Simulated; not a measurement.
ThCo5: geometry relaxation (part 1 of 2)

ThCo5 (P6/mmm, 6 atoms in the cell), computed with DFT PBE, scalar-relativistic, plane waves, PAW, spin-polarised.

Figures and captions count atoms from 1; the log counts them from 0 in places.

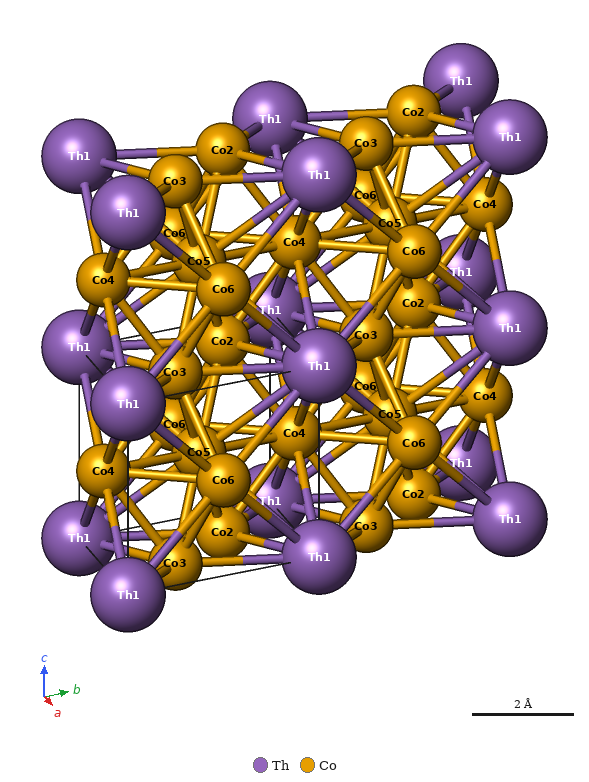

Fig. 1: The starting structure (ball-and-stick view of the cell of the calculation, repeated 1 × 2 × 2, seen slightly off an axis; atoms are numbered from 1 in the order of the input).

The input:
```yaml
crystal:
  lattice:
    - [5.0555184537, 0.0, 0.0]
    - [-2.5277592269, 4.3782074102, 0.0]
    - [0.0, 0.0, 3.912531673]
  atoms:
    - { symbol: Th, position: [0.0, 0.0, 0.0] }
    - { symbol: Co, position: [0.3333333333, 0.6666666667, 0.0], spin: 1.56 }
    - { symbol: Co, position: [0.6666666667, 0.3333333333, 0.0], spin: 1.56 }
    - { symbol: Co, position: [0.5, 0.0, 0.5], spin: 1.61 }
    - { symbol: Co, position: [0.5, 0.5, 0.5], spin: 1.61 }
    - { symbol: Co, position: [0.0, 0.5, 0.5], spin: 1.61 }
basis:
  ecutwfc: 420
  ecutrho_ratio: 4
kpoints:
  mp_grid: { grid: [6, 6, 8] }
hamiltonian:
  xc: pbe
scf:
  occupations: { method: gaussian, width: 0.05 }
  lower_state_search: "off"
output:
  forces: true
  stress: true
  eigenvalues: true
  populations: true
magnetization:
  spin_polarized: true
relax:
  f_tol: 0.015
  max_steps: 40
  cell: { stress_tol: 0.15, fix: [volume] }
checkpoint:
  read: start.run
  write: ck
  compress: false
  write_wavefunctions: false
  write_every: 100000
```

Command:
```bash
dft run input.yaml --threads 8 --pin off --max-ram 12288MiB --backend cpu --events-out ev --progress --plain --runs-dir out
```

The program's output:
```
Warning: checkpoint.read: spin seed differs: saved 2298d31c161a…, current c4c66c11935f…; the loaded state replaces the seed-built initial guess (but the starting_ns of a DFT+U solve that opens without the state's occupation matrices), so the run may converge into the producing seed's basin, or, where the symmetry group that follows from this deck's starting moments and starting_ns does not hold the saved magnetisation, lose that magnetisation at its first build. Where atoms have moved since the state was saved, this difference can also decide whether moments are moved with them. A self-consistent run of this deck without the state starts from its starting moments and, under a DFT+U term, its starting_ns
Th: projections on atomic orbitals take those of the free atom [Xe 4f14 5d10] 5f0 6s2 6p6 6d2 7s2, of charge +0.00 (hamiltonian.pseudopotentials.projection_atoms); the dataset's partial waves leave at most 9.8e-5 of an orbital's norm unspanned inside its sphere
Engine: dft, aarch64-unknown-linux-gnu
Pseudopotentials: kind: paw
Pseudopotential: Th, paw, valence charge 12, recommended cutoff 420 eV (normal), Th.paw
Pseudopotential: Co, paw, valence charge 17, recommended cutoff 420 eV (normal), Co.paw
Functional definition: PBE
  parameter kappa = 0.804
  parameter beta = 0.06672455060314922
  exchange = pbe_x(kappa = kappa, mu = beta*pi^2/3)
  correlation = pbe_c(beta = beta)
Crystal: 6 atoms, lattice volume = 86.600 Å³
Basis set: ecut = 420 eV, 1711 PW (Γ), exchange–correlation on 72×72×54 points (8 copies of the dense FFT grid, shifted against one another)
Bands: 63, of which v1, the nominal top of the filled ones, is band 49 counted from 1 (48 counted from 0)
Symmetry: 24 space group operations
Space group: P6/mmm (ITA 191), of the structure as read, at distance tolerance 4.4e-5 Å
Magnetic group: BNS 191.233 (UNI 1463), of the structure as read, at distance tolerance 4.4e-5 Å
k-points: 35 of 288
Non-local potential: Th, projectors of the file, l = 0: 3, l = 1: 2, l = 2: 2, l = 3: 3
Non-local potential: Co, projectors of the file, l = 0: 3, l = 1: 2, l = 2: 3, l = 3: 1
PAW form: soft (Blöchl's): semilocal exchange-correlation on the pseudo side does not see the compensation charge
PAW one-centre angular grid: Th, 590 points (default); XC on 64 Gauss nodes
PAW one-centre angular grid: Co, 590 points (default); XC on 64 Gauss nodes
Initial density: read from a saved state, or passed on in memory by an earlier SCF of this step, an earlier step, the calling program or the single point that the run made first
Stability of the state it starts from, as read at its close in the collinear treatment: not read negative (Ritz values of 1 − χ₀K, real part plus size of imaginary part, from 0.61 to 0.68, by its mixing steps under the symmetry group of the SCF that read it); its run was given moments
Starting moments: Σ|m| = 7.95 μB on 5 of 6 sites; this step starts from the density that it was given
Initial wavefunctions: pseudopotential atomic-orbital guess
Functional: x = pbe(κ = 0.804, μ = 0.2195149727645171), c = pbe(β = 0.06672455060314922)
iter 1 solved again at ethr=7.04e-8 eV; its pass at ethr=3.10e-3 eV (dr2=6.83e-5 eV) is discarded
SCF iter   1: F=—  HF=-38865.192973 eV  |F-HF|=—  |Δ(HF+E_count)|=         —  Δρ=4.63e-6 (↑2.03e-6 ↓4.63e-6)  dr2=2.71e-8  dr2_m=2.07e-9  M=6.453 μB ∫|m|=8.040 μB  β_m=0.30  ethr=7.04e-8  ⟨swp⟩=4.1  Hψ=27639  notcnv=0
preconditioner: auto → Kerker (q_TF=auto, 2.780 Å⁻¹)  [metal: Δε(μ)=0.008 eV  Ē_g=6.016 eV  σ=0.050 eV  W_gap=0.09  n_scr=26 (ndim 8)  ℏωp=29.6 eV  f_vac=0.000  D(μ)=8.17/eV (n_scr^D=118)]
spin=Collinear: Kerker preconditioning applied to the charge; magnetization (m = ρ↑ − ρ↓) channel mixes plain (no charge-response kernel on spin).
SCF iter   2: F=—  HF=-38865.192973 eV  |F-HF|=—  |Δ(HF+E_count)|=   9.34e-9  Δρ=1.18e-5 (↑3.04e-6 ↓1.18e-5)  dr2=1.54e-7  dr2_m=1.61e-8  M=6.453 μB ∫|m|=8.040 μB  β_m=0.30  ethr=2.79e-11  ⟨swp⟩=7.5  Hψ=17496  notcnv=0
SCF iter   3: F=-38865.192973 eV  HF=-38865.192973 eV  |F-HF|=4.50e-9  |Δ(HF+E_count)|=   5.80e-9  Δρ=1.99e-6 (↑9.34e-7 ↓1.99e-6)  dr2=5.18e-9  dr2_m=3.23e-10  M=6.453 μB ∫|m|=8.040 μB  ethr=2.79e-11  ⟨swp⟩=2.0  Hψ=11720  notcnv=0
SCF 1 converged in 3 iterations: F = -38865.192973 eV  dr2 = 5.18e-9
  greatest PAW one-centre occupation: 1.001 electrons in one spin orbital (limit 2), on the Co atom at site 2 (counted from 0), in its partial waves of l = 1
relax step   1: F+E_penalty+E_count = -38865.19297339 eV  Δ(F+E_penalty+E_count) = +0.000e0 eV  max|allowed force component| = 4.472e-17 eV/Å  Δτ_max = 0.0000 Å  P = -1.918 GPa  Ω = 86.600 Å³  fix = [volume]  reactions: volume -1.918 GPa  (3 SCF iters, dr2 threshold 1.00e-7 eV, accepted)
Basis set: ecut = 420 eV, 1699 PW (Γ), exchange–correlation on 72×72×54 points (8 copies of the dense FFT grid, shifted against one another)
Initial density: handed on by an earlier stage of this run
Initial wavefunctions: those handed on with the density
iter 1 solved again at ethr=4.22e-5 eV; its pass at ethr=3.10e-3 eV (dr2=4.09e-2 eV) is discarded
SCF iter   1: F=—  HF=-38865.220683 eV  |F-HF|=—  |Δ(HF+E_count)|=         —  Δρ=6.69e-3 (↑1.10e-3 ↓6.69e-3)  dr2=4.09e-2  dr2_m=9.13e-3  M=6.377 μB ∫|m|=8.013 μB  β_m=0.30  ethr=4.22e-5  ⟨swp⟩=1.1  Hψ=17998  notcnv=0
preconditioner: auto → Kerker (q_TF=auto, 2.780 Å⁻¹)  [metal: Δε(μ)=0.001 eV  Ē_g=6.026 eV  σ=0.050 eV  W_gap=0.01  n_scr=26 (ndim 8)  ℏωp=29.6 eV  f_vac=0.000  D(μ)=9.01/eV (n_scr^D=136)]
spin=Collinear: Kerker preconditioning applied to the charge; magnetization (m = ρ↑ − ρ↓) channel mixes plain (no charge-response kernel on spin).
SCF iter   2: F=—  HF=-38865.225657 eV  |F-HF|=—  |Δ(HF+E_count)|=   4.97e-3  Δρ=1.17e-2 (↑4.20e-3 ↓1.17e-2)  dr2=1.70e-1  dr2_m=1.21e-2  M=6.384 μB ∫|m|=8.010 μB  β_m=0.16  ethr=4.22e-5  ⟨swp⟩=2.0  Hψ=6175  notcnv=0  recentre
SCF iter   3: F=—  HF=-38865.220020 eV  |F-HF|=—  |Δ(HF+E_count)|=   5.64e-3  Δρ=3.81e-3 (↑1.07e-3 ↓3.81e-3)  dr2=1.22e-2  dr2_m=3.84e-3  M=6.378 μB ∫|m|=8.013 μB  β_m=0.08  ethr=4.22e-5  ⟨swp⟩=2.0  Hψ=5688  notcnv=0
SCF iter   4: F=—  HF=-38865.219862 eV  |F-HF|=—  |Δ(HF+E_count)|=   1.58e-4  Δρ=1.35e-3 (↑1.20e-3 ↓1.35e-3)  dr2=1.55e-3  dr2_m=9.19e-4  M=6.374 μB ∫|m|=8.009 μB  β_m=0.14  ethr=1.25e-5  ⟨swp⟩=1.0  Hψ=4410  notcnv=0
SCF iter   5: F=—  HF=-38865.219956 eV  |F-HF|=—  |Δ(HF+E_count)|=   9.46e-5  Δρ=4.77e-4 (↑4.77e-4 ↓4.00e-4)  dr2=3.54e-4  dr2_m=5.56e-5  M=6.366 μB ∫|m|=8.005 μB  β_m=0.58  ethr=1.59e-6  ⟨swp⟩=2.1  Hψ=5808  notcnv=0
SCF iter   6: F=—  HF=-38865.219970 eV  |F-HF|=—  |Δ(HF+E_count)|=   1.32e-5  Δρ=8.55e-4 (↑2.31e-4 ↓8.55e-4)  dr2=8.25e-4  dr2_m=8.53e-5  M=6.362 μB ∫|m|=8.002 μB  β_m=0.58  ethr=3.65e-7  ⟨swp⟩=2.0  Hψ=5575  notcnv=0
SCF iter   7: F=—  HF=-38865.219944 eV  |F-HF|=—  |Δ(HF+E_count)|=   2.60e-5  Δρ=4.01e-5 (↑3.19e-5 ↓4.01e-5)  dr2=3.50e-6  dr2_m=3.30e-7  M=6.362 μB ∫|m|=8.001 μB  β_m=0.69  ethr=3.65e-7  ⟨swp⟩=1.0  Hψ=4421  notcnv=0
SCF iter   8: F=—  HF=-38865.219946 eV  |F-HF|=—  |Δ(HF+E_count)|=   2.34e-6  Δρ=2.37e-4 (↑6.66e-5 ↓2.37e-4)  dr2=6.97e-5  dr2_m=5.92e-6  M=6.362 μB ∫|m|=8.001 μB  β_m=0.69  ethr=3.60e-9  ⟨swp⟩=2.1  Hψ=7705  notcnv=0
SCF iter   9: F=-38865.219943 eV  HF=-38865.219944 eV  |F-HF|=5.48e-7  |Δ(HF+E_count)|=   2.11e-6  Δρ=2.04e-5 (↑9.73e-6 ↓2.04e-5)  dr2=5.89e-7  dr2_m=3.52e-8  M=6.362 μB ∫|m|=8.001 μB  ethr=6.19e-10  ⟨swp⟩=2.7  Hψ=14812  notcnv=0
SCF 2 converged in 9 iterations: F = -38865.219943 eV  dr2 = 5.89e-7
relax step   2: F+E_penalty+E_count = -38865.21994337 eV  Δ(F+E_penalty+E_count) = -2.697e-2 eV  max|allowed force component| = 2.313e-17 eV/Å  Δτ_max = 0.0000 Å  P = -2.303 GPa  Ω = 86.600 Å³  energy of the carried Pulay correction = +2.547e-5 eV  fix = [volume]  reactions: volume -2.303 GPa  (9 SCF iters, dr2 threshold 6.00e-7 eV, accepted)
Basis set: ecut = 420 eV, 1675 PW (Γ), exchange–correlation on 72×72×54 points (8 copies of the dense FFT grid, shifted against one another)
iter 1 solved again at ethr=1.56e-4 eV; its pass at ethr=3.10e-3 eV (dr2=1.51e-1 eV) is discarded
SCF iter   1: F=—  HF=-38865.241247 eV  |F-HF|=—  |Δ(HF+E_count)|=         —  Δρ=1.33e-2 (↑1.55e-3 ↓1.33e-2)  dr2=1.51e-1  dr2_m=3.73e-2  M=6.263 μB ∫|m|=7.956 μB  β_m=0.30  ethr=1.56e-4  ⟨swp⟩=1.4  Hψ=18270  notcnv=0
preconditioner: auto → Kerker (q_TF=auto, 2.780 Å⁻¹)  [metal: Δε(μ)=0.011 eV  Ē_g=6.043 eV  σ=0.050 eV  W_gap=0.12  n_scr=26 (ndim 8)  ℏωp=29.6 eV  f_vac=0.000  D(μ)=9.47/eV (n_scr^D=136)]
spin=Collinear: Kerker preconditioning applied to the charge; magnetization (m = ρ↑ − ρ↓) channel mixes plain (no charge-response kernel on spin).
SCF iter   2: F=—  HF=-38865.261034 eV  |F-HF|=—  |Δ(HF+E_count)|=   1.98e-2  Δρ=2.32e-2 (↑8.59e-3 ↓2.32e-2)  dr2=6.94e-1  dr2_m=4.55e-2  M=6.253 μB ∫|m|=7.938 μB  β_m=0.16  ethr=1.56e-4  ⟨swp⟩=2.0  Hψ=6266  notcnv=0  recentre
SCF iter   3: F=—  HF=-38865.238817 eV  |F-HF|=—  |Δ(HF+E_count)|=   2.22e-2  Δρ=7.84e-3 (↑1.81e-3 ↓7.84e-3)  dr2=4.60e-2  dr2_m=1.65e-2  M=6.259 μB ∫|m|=7.954 μB  β_m=0.07  ethr=1.56e-4  ⟨swp⟩=2.0  Hψ=5951  notcnv=0  defer=21
SCF iter   4: F=—  HF=-38865.238103 eV  |F-HF|=—  |Δ(HF+E_count)|=   7.15e-4  Δρ=2.65e-3 (↑2.65e-3 ↓2.40e-3)  dr2=4.46e-3  dr2_m=3.54e-3  M=6.252 μB ∫|m|=7.947 μB  β_m=0.12  ethr=4.74e-5  ⟨swp⟩=1.0  Hψ=4702  notcnv=0  defer=21
SCF iter   5: F=—  HF=-38865.238633 eV  |F-HF|=—  |Δ(HF+E_count)|=   5.30e-4  Δρ=1.29e-3 (↑1.29e-3 ↓8.68e-4)  dr2=1.31e-3  dr2_m=5.17e-4  M=6.238 μB ∫|m|=7.938 μB  β_m=0.33  ethr=4.60e-6  ⟨swp⟩=2.1  Hψ=5472  notcnv=0  defer=21
SCF iter   6: F=—  HF=-38865.238695 eV  |F-HF|=—  |Δ(HF+E_count)|=   6.20e-5  Δρ=6.68e-4 (↑2.89e-4 ↓6.68e-4)  dr2=4.83e-4  dr2_m=6.03e-5  M=6.228 μB ∫|m|=7.930 μB  β_m=0.67  ethr=1.35e-6  ⟨swp⟩=2.0  Hψ=5903  notcnv=0  defer=21
SCF iter   7: F=—  HF=-38865.238704 eV  |F-HF|=—  |Δ(HF+E_count)|=   9.42e-6  Δρ=1.69e-4 (↑1.36e-4 ↓1.69e-4)  dr2=5.39e-5  dr2_m=1.30e-6  M=6.230 μB ∫|m|=7.929 μB  β_m=0.65  ethr=4.97e-7  ⟨swp⟩=1.1  Hψ=4146  notcnv=0  defer=21
SCF iter   8: F=—  HF=-38865.238703 eV  |F-HF|=—  |Δ(HF+E_count)|=   9.08e-7  Δρ=3.18e-4 (↑1.03e-4 ↓3.18e-4)  dr2=1.32e-4  dr2_m=9.68e-6  M=6.228 μB ∫|m|=7.927 μB  β_m=0.65  ethr=5.56e-8  ⟨swp⟩=2.0  Hψ=5706  notcnv=0  defer=21
SCF iter   9: F=—  HF=-38865.238698 eV  |F-HF|=—  |Δ(HF+E_count)|=   4.81e-6  Δρ=6.93e-5 (↑3.47e-5 ↓6.93e-5)  dr2=8.89e-6  dr2_m=3.53e-7  M=6.228 μB ∫|m|=7.927 μB  β_m=0.83  ethr=5.56e-8  ⟨swp⟩=1.4  Hψ=4310  notcnv=0  defer=21
SCF iter  10: F=—  HF=-38865.238698 eV  |F-HF|=—  |Δ(HF+E_count)|=   1.18e-7  Δρ=3.97e-5 (↑1.71e-5 ↓3.97e-5)  dr2=2.57e-6  dr2_m=1.10e-7  M=6.228 μB ∫|m|=7.927 μB  β_m=0.70  ethr=9.17e-9  ⟨swp⟩=1.1  Hψ=4108  notcnv=0  defer=21
SCF iter  11: F=—  HF=-38865.238698 eV  |F-HF|=—  |Δ(HF+E_count)|=   1.50e-8  Δρ=5.97e-5 (↑1.20e-5 ↓5.97e-5)  dr2=3.66e-6  dr2_m=4.77e-7  M=6.228 μB ∫|m|=7.927 μB  β_m=0.85  ethr=2.65e-9  ⟨swp⟩=2.0  Hψ=5087  notcnv=0  defer=21
SCF iter  12: F=—  HF=-38865.238698 eV  |F-HF|=—  |Δ(HF+E_count)|=   2.48e-9  Δρ=4.53e-5 (↑1.09e-5 ↓4.53e-5)  dr2=2.29e-6  dr2_m=2.46e-7  M=6.228 μB ∫|m|=7.927 μB  β_m=0.93  ethr=2.65e-9  ⟨swp⟩=1.0  Hψ=4102  notcnv=0  defer=21
iter 13 did not close the SCF: its close was put off until two iterations running show no level that it waits for move by more than its bar (scf_convergence_deferred on its scf_iter line)
SCF iter  13: F=-38865.238698 eV  HF=-38865.238698 eV  |F-HF|=5.00e-8  |Δ(HF+E_count)|=   7.32e-8  Δρ=6.64e-6 (↑3.03e-6 ↓6.64e-6)  dr2=5.27e-8  dr2_m=3.02e-9  M=6.228 μB ∫|m|=7.927 μB  β_m=0.73  ethr=6.19e-10  ⟨swp⟩=4.4  Hψ=14264  notcnv=0
iter 14 did not close the SCF: its close was put off until two iterations running show no level that it waits for move by more than its bar (scf_convergence_deferred on its scf_iter line)
SCF iter  14: F=-38865.238698 eV  HF=-38865.238698 eV  |F-HF|=4.31e-9  |Δ(HF+E_count)|=   5.62e-9  Δρ=2.11e-6 (↑7.25e-7 ↓2.11e-6)  dr2=4.93e-9  dr2_m=4.39e-10  M=6.228 μB ∫|m|=7.927 μB  β_m=0.86  ethr=5.43e-11  ⟨swp⟩=1.7  Hψ=9831  notcnv=0
SCF iter  15: F=-38865.238698 eV  HF=-38865.238698 eV  |F-HF|=7.28e-12  |Δ(HF+E_count)|=  3.06e-10  Δρ=3.69e-7 (↑1.82e-7 ↓3.69e-7)  dr2=7.30e-11  dr2_m=2.90e-11  M=6.228 μB ∫|m|=7.927 μB  ethr=5.08e-12  ⟨swp⟩=1.0  Hψ=9837  notcnv=0
SCF 3 converged in 15 iterations: F = -38865.238698 eV  dr2 = 7.30e-11
relax step   3: F+E_penalty+E_count = -38865.23869816 eV  Δ(F+E_penalty+E_count) = -1.875e-2 eV  max|allowed force component| = 5.474e-17 eV/Å  Δτ_max = 0.0000 Å  P = -2.878 GPa  Ω = 86.600 Å³  energy of the carried Pulay correction = +7.286e-5 eV  fix = [volume]  reactions: volume -2.878 GPa  (15 SCF iters, dr2 threshold 6.00e-7 eV, accepted)
iter 1 solved again at ethr=1.65e-6 eV; its pass at ethr=3.10e-3 eV (dr2=1.60e-3 eV) is discarded
SCF iter   1: F=—  HF=-38865.238935 eV  |F-HF|=—  |Δ(HF+E_count)|=         —  Δρ=1.40e-3 (↑1.44e-4 ↓1.40e-3)  dr2=1.61e-3  dr2_m=4.22e-4  M=6.235 μB ∫|m|=7.932 μB  β_m=0.30  ethr=1.65e-6  ⟨swp⟩=2.0  Hψ=17477  notcnv=0
preconditioner: auto → Kerker (q_TF=auto, 2.780 Å⁻¹)  [metal: Δε(μ)=0.012 eV  Ē_g=6.037 eV  σ=0.050 eV  W_gap=0.13  n_scr=26 (ndim 8)  ℏωp=29.6 eV  f_vac=0.000  D(μ)=10.02/eV (n_scr^D=136)]
spin=Collinear: Kerker preconditioning applied to the charge; magnetization (m = ρ↑ − ρ↓) channel mixes plain (no charge-response kernel on spin).
SCF iter   2: F=—  HF=-38865.239163 eV  |F-HF|=—  |Δ(HF+E_count)|=   2.28e-4  Δρ=2.37e-3 (↑9.19e-4 ↓2.37e-3)  dr2=7.40e-3  dr2_m=4.41e-4  M=6.235 μB ∫|m|=7.933 μB  β_m=0.16  ethr=1.65e-6  ⟨swp⟩=2.0  Hψ=5529  notcnv=0  recentre
SCF iter   3: F=—  HF=-38865.238922 eV  |F-HF|=—  |Δ(HF+E_count)|=   2.41e-4  Δρ=8.74e-4 (↑1.69e-4 ↓8.74e-4)  dr2=5.57e-4  dr2_m=1.95e-4  M=6.235 μB ∫|m|=7.932 μB  β_m=0.08  ethr=1.65e-6  ⟨swp⟩=2.1  Hψ=5370  notcnv=0
SCF iter   4: F=—  HF=-38865.238912 eV  |F-HF|=—  |Δ(HF+E_count)|=   9.96e-6  Δρ=3.10e-4 (↑3.10e-4 ↓2.28e-4)  dr2=6.47e-5  dr2_m=3.25e-5  M=6.236 μB ∫|m|=7.933 μB  β_m=0.11  ethr=5.74e-7  ⟨swp⟩=1.0  Hψ=4412  notcnv=0
SCF iter   5: F=—  HF=-38865.238914 eV  |F-HF|=—  |Δ(HF+E_count)|=   1.68e-6  Δρ=1.37e-4 (↑1.37e-4 ↓1.14e-4)  dr2=9.95e-6  dr2_m=9.86e-6  M=6.236 μB ∫|m|=7.934 μB  β_m=0.26  ethr=6.66e-8  ⟨swp⟩=2.1  Hψ=5811  notcnv=0
SCF iter   6: F=—  HF=-38865.238915 eV  |F-HF|=—  |Δ(HF+E_count)|=   9.89e-7  Δρ=7.29e-5 (↑2.47e-5 ↓7.29e-5)  dr2=5.00e-6  dr2_m=9.92e-7  M=6.237 μB ∫|m|=7.935 μB  β_m=0.47  ethr=1.03e-8  ⟨swp⟩=2.0  Hψ=6168  notcnv=0
SCF iter   7: F=—  HF=-38865.238915 eV  |F-HF|=—  |Δ(HF+E_count)|=   6.29e-7  Δρ=9.81e-5 (↑3.74e-5 ↓9.81e-5)  dr2=1.15e-5  dr2_m=9.33e-7  M=6.237 μB ∫|m|=7.935 μB  β_m=0.57  ethr=5.16e-9  ⟨swp⟩=2.1  Hψ=5458  notcnv=0
SCF iter   8: F=—  HF=-38865.238915 eV  |F-HF|=—  |Δ(HF+E_count)|=   3.33e-7  Δρ=2.02e-5 (↑1.11e-5 ↓2.02e-5)  dr2=4.75e-7  dr2_m=4.87e-8  M=6.237 μB ∫|m|=7.935 μB  β_m=0.65  ethr=5.16e-9  ⟨swp⟩=1.1  Hψ=4425  notcnv=0
SCF iter   9: F=-38865.238915 eV  HF=-38865.238915 eV  |F-HF|=1.45e-8  |Δ(HF+E_count)|=   3.13e-8  Δρ=3.33e-6 (↑2.78e-6 ↓3.33e-6)  dr2=2.92e-8  dr2_m=3.15e-9  M=6.237 μB ∫|m|=7.935 μB  ethr=1.99e-10  ⟨swp⟩=3.7  Hψ=11664  notcnv=0
SCF 4 converged in 9 iterations: F = -38865.238915 eV  dr2 = 2.92e-8
relax step   4: F+E_penalty+E_count = -38865.23891497 eV  Δ(F+E_penalty+E_count) = -2.168e-4 eV  max|allowed force component| = 1.041e-16 eV/Å  Δτ_max = 0.0000 Å  P = -2.825 GPa  Ω = 86.600 Å³  energy of the carried Pulay correction = +6.770e-5 eV  fix = [volume]  reactions: volume -2.825 GPa  (9 SCF iters, dr2 threshold 1.93e-7 eV, accepted)
Initial wavefunctions: pseudopotential atomic-orbital guess (no wavefunctions were taken with the density)
iter 1 solved again at ethr=8.98e-8 eV; its pass at ethr=3.10e-3 eV (dr2=8.71e-5 eV) is discarded
```

Timing: the PBE fixed-volume relaxation behind this (6 atoms in its input) took 22 s (wall time) on 8 threads of Arm Neoverse V1, with a peak memory of 0.8 GiB. The host was shared with other jobs. The program was a development build.
